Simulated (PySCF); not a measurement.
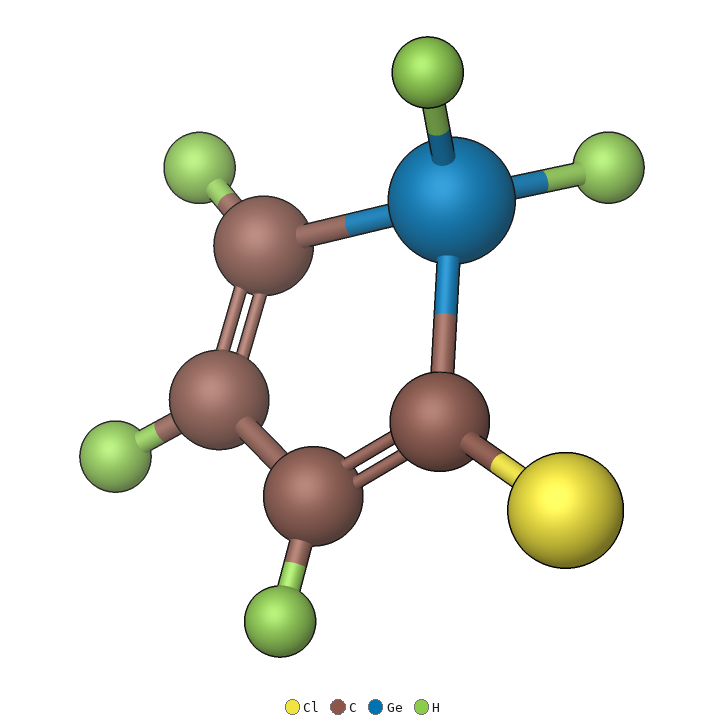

The geometry was computed by an optimisation with PBE0-D3(BJ)/def2-SVP. No frequency run is at hand to confirm it as a minimum.

Give the structural formula.

SMILES: Cl[C]1=CC=[CH][GeH2]1

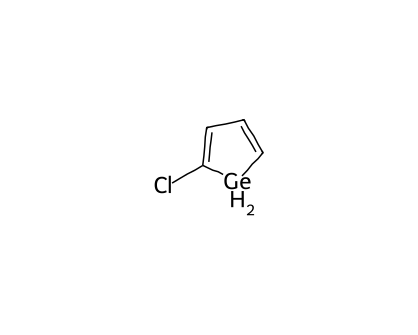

Time and hardware: the PBE0-D3(BJ)/def2-SVP geometry optimisation behind this took 53 s of wall time on one thread of Arm Neoverse V2. Shared host.
